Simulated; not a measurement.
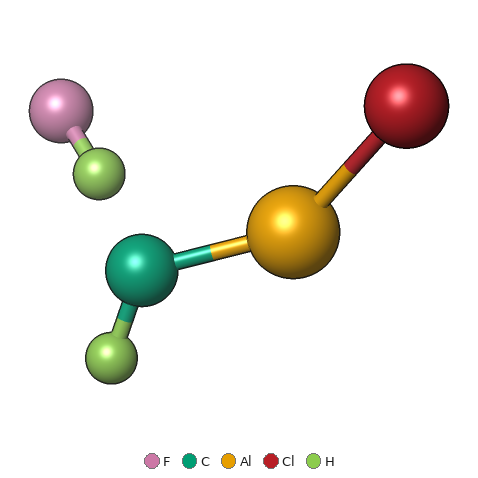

State: charge −1, singlet. Computed geometry: PBE0-D4/def2-TZVPD optimisation. No frequency run is at hand to confirm it as a minimum. Level of theory: RKS PBE0-D4/def2-TZVPPD.

Computed properties:

The species is CH₂AlClF⁻.
- HOMO energy (Kohn–Sham orbital): −0.89 eV

Cost: the PBE0-D4/def2-TZVPPD run behind this (6 atoms in its input) took 3.1 s (wall time) on 2 threads of Intel Xeon Platinum 8375C. The host was shared, so the time is rough. The program was a development build.
